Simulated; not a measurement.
# ZnS: Seebeck coefficient of electrons by r²SCAN and PBEsol

ZnS (space group F4̄3m, No. 216), a = 5.391 Å. The same cell, computed in the unnamed code with r²SCAN and PBEsol; rigid bands, constant relaxation time.

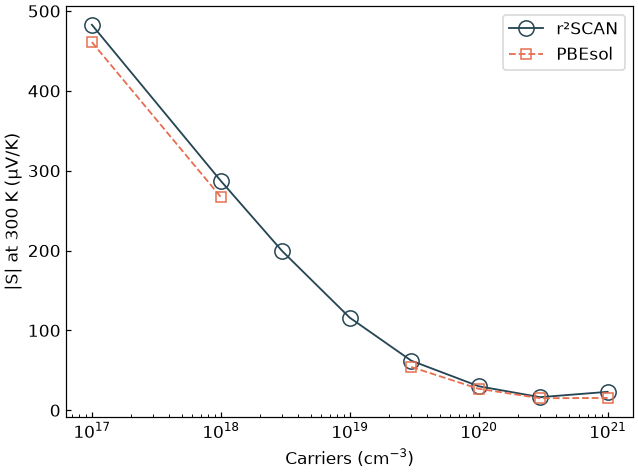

```
functional  gap (eV)  |S| at 10²⁰ cm⁻³ (µV/K)
    r²SCAN      2.70                       30
    PBEsol      2.00                       27
```

At 10²⁰ cm⁻³ |S| of electrons runs from 27 µV/K with PBEsol to 30 µV/K with r²SCAN, so the shape of the band edge depends on the functional. Points that the mesh of k-points doesn't resolve are missing.

Measured cost of this study's runs, whether or not they are used above (unnamed code, ZnS, 2 atoms, k-mesh 6×6×6), all on 4 threads of Arm Neoverse V2, shared host:

| run | level | cutoff | dense mesh | runs | wall time |
| --- | --- | --- | --- | --- | --- |
| SCF | r2SCAN | 500 eV | – | 1 | 1.3 s |
| cell relaxation | r2SCAN | 500 eV | – | 2 | 1.6 to 2.9 s each |
| SCF, dense-mesh levels and bands, from a saved state | r2SCAN | 500 eV | 18×18×18 | 1 | 4.1 s |
| SCF and states at listed k-points, from a saved state | r2SCAN | 500 eV | – | 1 | 2.3 s |
| SCF | PBEsol | 420 eV | – | 1 | 0.51 s |
| SCF, dense-mesh levels and bands, from a saved state | PBEsol | 420 eV | 18×18×18 | 1 | 2.4 s |
| SCF and states at listed k-points, from a saved state | PBEsol | 420 eV | – | 1 | 1.4 s |

Each time is that of one step. Some steps read the files of earlier runs, which need not all be listed here.
